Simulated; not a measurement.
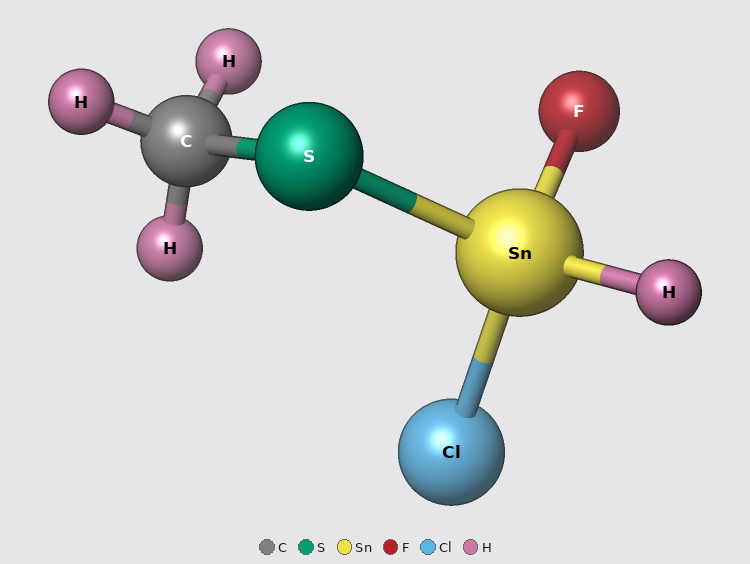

Rendered structure (ball-and-stick style).

**Which formula does it have?**

CH₄ClFSSn, 9 atoms: 1 carbon, 4 hydrogen, 1 chlorine, 1 fluorine, 1 sulfur and 1 tin.

**How many atoms are distinct by symmetry?**

9: 1 C, 1 S, 1 Sn, 1 F, 1 Cl, 1 H, 1 H, 1 H, 1 H.

**Which point group does it belong to?**

C1.

**Count the bonded pairs by element.**

3 C–H, 1 C–S, 1 S–Sn, 1 F–Sn, 1 Cl–Sn, 1 Sn–H.

**Give a SMILES string for it.**

C[S][Sn@H]([F])[Cl]

The parts below concern this one geometry. Atoms keep their numbers from picture to picture. The computed structure is the end point of a PBE0-D4/def2-TZVP optimisation.

### Geometry

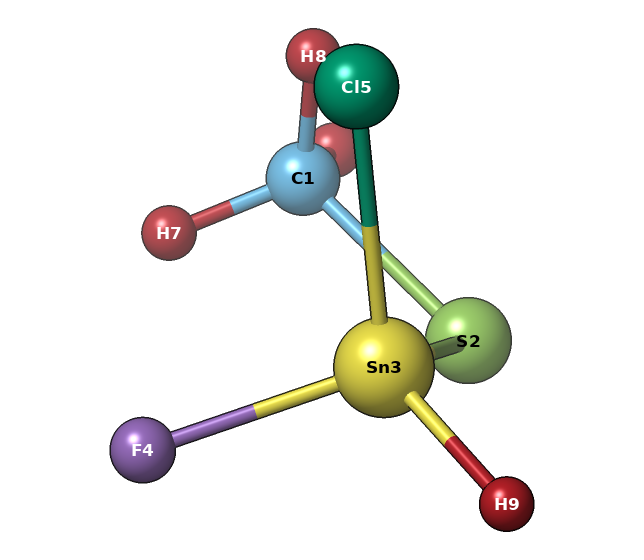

S2 lies behind Sn3. The molecule seen a little off the Sn3–S2 bond, Sn3 in front. Atoms fade into the background with distance from the viewer.

**What is the torsion angle Cl5–Sn3–S2–C1? The sign is positive where the front bond must turn clockwise to cover the back bond.**

−50°, synclinal (gauche).

### Charges

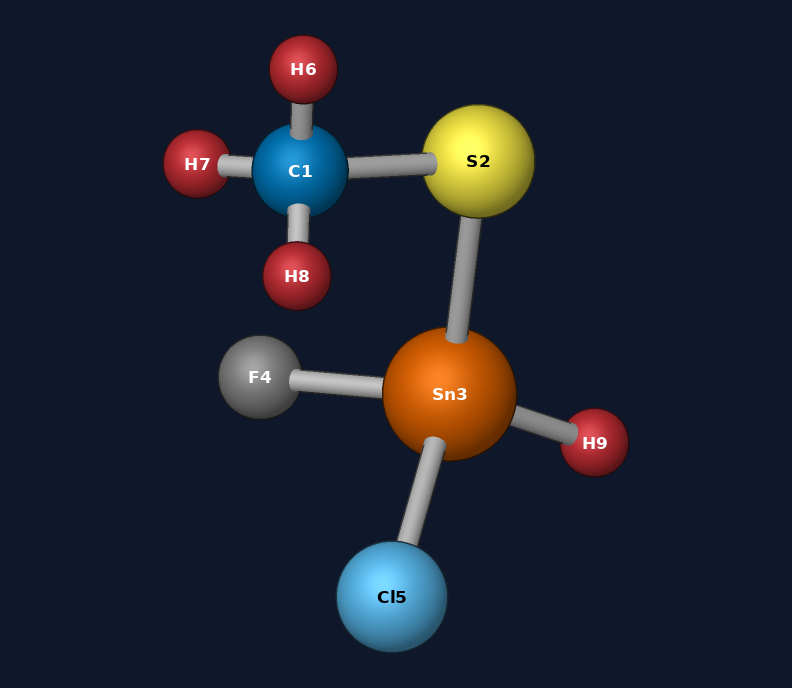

The questions are on Mulliken charges. Level of theory: RKS ωB97M-V/def2-TZVPP, core potentials on Sn.

List the Mulliken charges.

```csv
atom,value (e)
C1,−0.35
S2,−0.24
Sn3,0.98
F4,−0.47
Cl5,−0.33
H6,0.14
H7,0.16
H8,0.15
H9,−0.05
```

### Vibrations

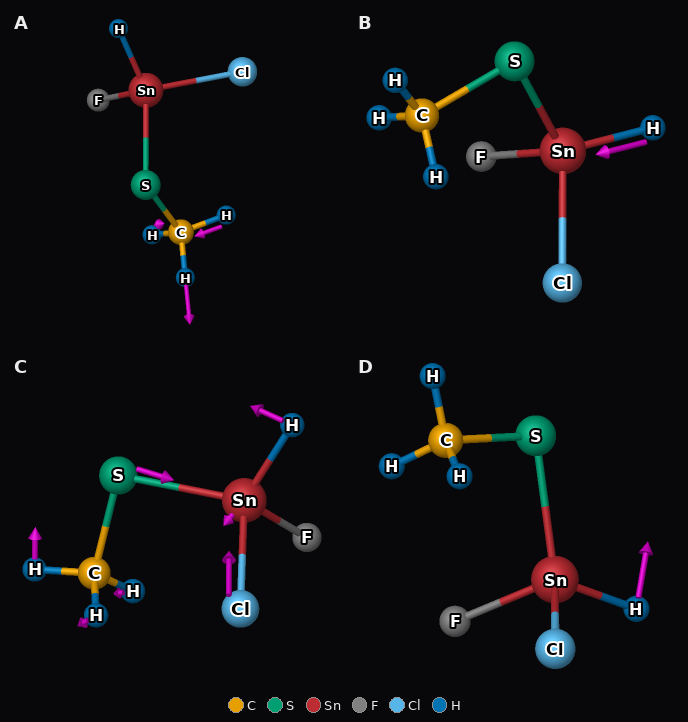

4 normal modes of one molecule or complex, as arrows. Harmonic vibrations computed with RKS PBE0-D4/def2-TZVP, core potentials on Sn at a stationary point of the same level.

**Match the panels to the wavenumbers 371 cm⁻¹, 541 cm⁻¹, 1989 cm⁻¹, 3167 cm⁻¹.**

A: 3167 cm⁻¹, out-of-phase stretching of 2 C–H bonds
B: 1989 cm⁻¹, Sn–H stretching
C: 371 cm⁻¹
D: 541 cm⁻¹, H–Sn–S bending

### Levels of theory compared

Program: an electronic-structure code.

Compare HOMO energy (eV) at these levels: B3LYP-D4/def2-TZVPP; BLYP-D4/def2-TZVPP; HSE06-D4/def2-TZVPP; PBE-D4/def2-TZVPP; r2SCAN-D4/def2-TZVPP; r2SCAN0-D4/def2-TZVPP; ωB97M-V/def2-QZVPP.

```json
{"level": "B3LYP-D4/def2-TZVPP", "HOMO energy (eV)": "−7.36"}
{"level": "BLYP-D4/def2-TZVPP", "HOMO energy (eV)": "−6.20"}
{"level": "HSE06-D4/def2-TZVPP", "HOMO energy (eV)": "−7.20"}
{"level": "PBE-D4/def2-TZVPP", "HOMO energy (eV)": "−6.36"}
{"level": "r2SCAN-D4/def2-TZVPP", "HOMO energy (eV)": "−6.63"}
{"level": "r2SCAN0-D4/def2-TZVPP", "HOMO energy (eV)": "−7.78"}
{"level": "ωB97M-V/def2-QZVPP", "HOMO energy (eV)": "−9.83"}
```

Mulliken values depend strongly on the basis set and can even reverse the polarity of a bond.

Run times: 10 timed runs behind this (inputs of 9 atoms) took 2.1 s to 2.5 min of wall time each (median 5.8 s), on 4 threads (processor not recorded). Of these: BLYP-D4/def2-TZVPP single point, 2.1 s; HSE06-D4/def2-TZVPP single point, 3.8 s; B3LYP-D4/def2-TZVPP single point, 5.5 s; r2SCAN0-D4/def2-TZVPP single point, 6 s; wB97M-V/def2-QZVPP single point, 20 s; PBE0-D4/def2-TZVP vibrational analysis, 2.5 min. This isn't a like-for-like benchmark. The program was a development build.
